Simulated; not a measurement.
**Molecular dynamics of C₅H₁₀**

The run: molecular dynamics of C₅H₁₀. Method and program: RKS PBE, rpa/def2-SVP.

The geometry comes from this level: PBE0-D4/def2-TZVP.

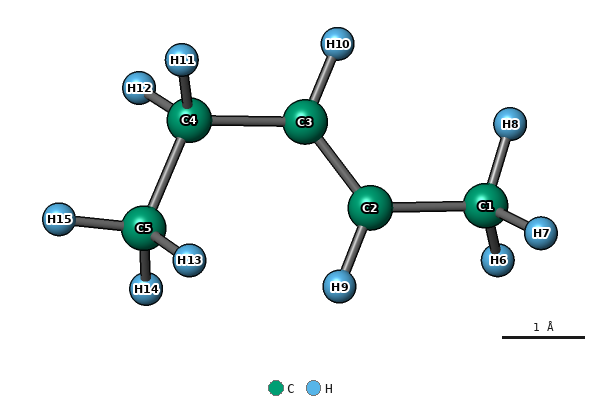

**Figure 1.** The input geometry (ball-and-stick view, seen at a tilt; atoms are numbered from 1 in the order of the input). Bond lengths as drawn: C–C 1.33 to 1.52 Å and C–H 1.09 to 1.10 Å.

The input
```yaml
crystal:
  periodic: [false, false, false]
  atoms:
    - {symbol: C, position_ang: [-1.490684, 1.485142, 1.260719]}
    - {symbol: C, position_ang: [-0.596928, 0.714437, 0.349895]}
    - {symbol: C, position_ang: [-0.042946, -0.455053, 0.645837]}
    - {symbol: C, position_ang: [0.856918, -1.263004, -0.233061]}
    - {symbol: C, position_ang: [1.161000, -0.663760, -1.592768]}
    - {symbol: H, position_ang: [-2.475144, 1.644315, 0.808663]}
    - {symbol: H, position_ang: [-1.080179, 2.477947, 1.471980]}
    - {symbol: H, position_ang: [-1.634053, 0.967999, 2.211816]}
    - {symbol: H, position_ang: [-0.400732, 1.164057, -0.621194]}
    - {symbol: H, position_ang: [-0.251725, -0.889930, 1.623277]}
    - {symbol: H, position_ang: [1.795787, -1.444196, 0.306215]}
    - {symbol: H, position_ang: [0.412076, -2.258379, -0.361870]}
    - {symbol: H, position_ang: [1.653645, 0.307300, -1.498520]}
    - {symbol: H, position_ang: [0.248966, -0.519118, -2.177369]}
    - {symbol: H, position_ang: [1.822100, -1.318457, -2.164119]}
basis:
  gaussian: {orbitals: def2-SVP}
hamiltonian: {xc: {name: PBE}}
correlation: {method: rpa}
md: {timestep: 1 fs, n_steps: 50, ensemble: nve, temperature: 300, initial_velocities: maxwell_boltzmann, seed: 808}
```

Run on 4 threads of AMD EPYC, 15 GiB of memory available, shared host.

Launch command:
```bash
dft run in.yaml --threads 4 --pin off --events-out ev --progress --plain --max-ram 10444MiB
```

The program's output
```
Error: forces are implemented only for Hartree–Fock and Kohn–Sham states of molecules, for MP2, coupled cluster and FCI on these and for active spaces without a correction or with SC-NEVPT2: ask for no forces
```

What the run reported

| quantity | value |
| --- | --- |
| outcome | refused by the program |

What went wrong

The program refused the input: “forces are implemented only for Hartree–Fock and Kohn–Sham states of molecules, for MP2, coupled cluster and FCI on these and for active spaces without a correction or with SC-NEVPT2: ask for no forces”

Run time: the run behind this (15 atoms in its input) lasted 0.05 s of wall time on 4 threads of AMD EPYC 9R45. The machine was shared, so the time is rough. The program was a development build.
